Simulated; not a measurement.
# TiO2: the cost of one run

Computed with an electronic-structure code (DFT PBE+D3(BJ), scalar-relativistic, plane waves, PAW, unless a step's input says otherwise).

3 further runs of the same task are left out: 1 for a known fault of the program, 2 set aside as unsound or not needed.

**1. The structure to begin with**

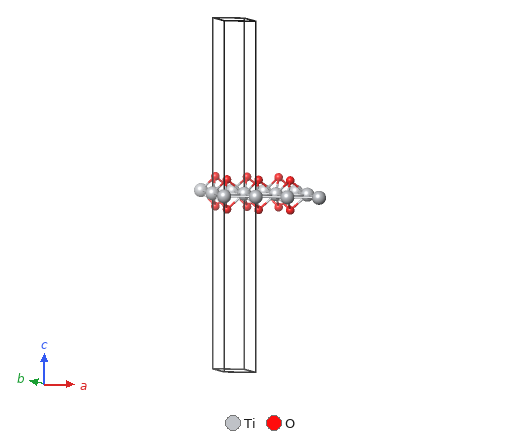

The starting structure, seen slightly off an axis (titanium light grey, oxygen red). 3×2×1 cells are drawn. Atoms on the faces are drawn again on the opposite ones.

As a file:

```
CELL_PARAMETERS angstrom
2.89960 0.00000 0.00000
-1.44980 2.51113 0.00000
0.00000 0.00000 32.00000
ATOMIC_POSITIONS crystal
Ti 0.00000 0.00000 0.50000
O 0.33333 0.66667 0.54253
O 0.33333 0.66667 0.45747
```

**7. Plan of the scan**

Atoms count from 1 in the order of the input.

The upper layer of a bilayer is slid over the lower one; relaxed at each slide: nothing; the origin of the map has O6 above O2; the distance between the facing planes is held at 2.95 Å.

The axes are (1) slide of the upper layer along the first cell vector, from O6 above O2: 6 values from 0.000 to 0.833, periodic; (2) slide of the upper layer along the second cell vector, from O6 above O2: 6 values from 0.000 to 0.833, periodic.

Nothing else is relaxed. Points are written as (first, second).

The two vectors of the plane (Å): (2.870, 0.000, 0.000); (-1.435, 2.485, 0.000).

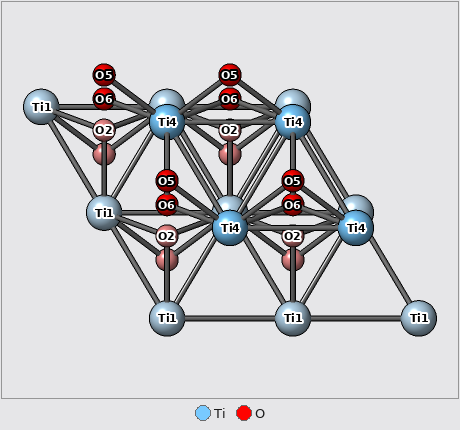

The geometry at (0/6, 0/6) of the map's two axes.

(The set-up runs are not shown.)

**8. Grid point (0/6, 0/6) of the map's two axes**

The input, input.yaml:

```yaml
crystal:
  lattice:
    - [2.8697746729, 0.0, 0.0]
    - [-1.4348873364, 2.4852977699, 0.0]
    - [0.0, 0.0, 22.0087359744]
  atoms:
    - { symbol: Ti, position: [0.0, 0.0, 0.2556795629] }
    - { symbol: O, position: [0.3333333333, 0.6666666667, 0.3068948619] }
    - { symbol: O, position: [0.3333333333, 0.6666666667, 0.2044642639] }
    - { symbol: Ti, position: [0.6666666667, 1.3333333333, 0.492147845] }
    - { symbol: O, position: [0.3333333333, 0.6666666667, 0.543363144] }
    - { symbol: O, position: [0.3333333333, 0.6666666667, 0.440932546] }
basis:
  ecutwfc: 420
kpoints:
  mp_grid: { grid: [9, 9, 1] }
hamiltonian:
  xc: pbe
  pseudopotentials: { kind: paw, paw: { folder: soft_1 } }
  dispersion: d3bj
scf:
  occupations: { method: gaussian, width: 0.05 }
output:
  forces: true
  eigenvalues: true
efield:
  axis: 3
  dipole_correction: true
  ramp_width: 0.04
```

Launch:

```sh
dft run input.yaml --threads 1 --pin off --max-ram 3072MiB --backend cpu --events-out ev --progress --plain --runs-dir out
```

Q: Estimate wall time and peak memory on 1 thread of Intel Xeon 6975P-C (Granite Rapids), shared host.

About 5.4 s, with a peak of 0.39 GiB.
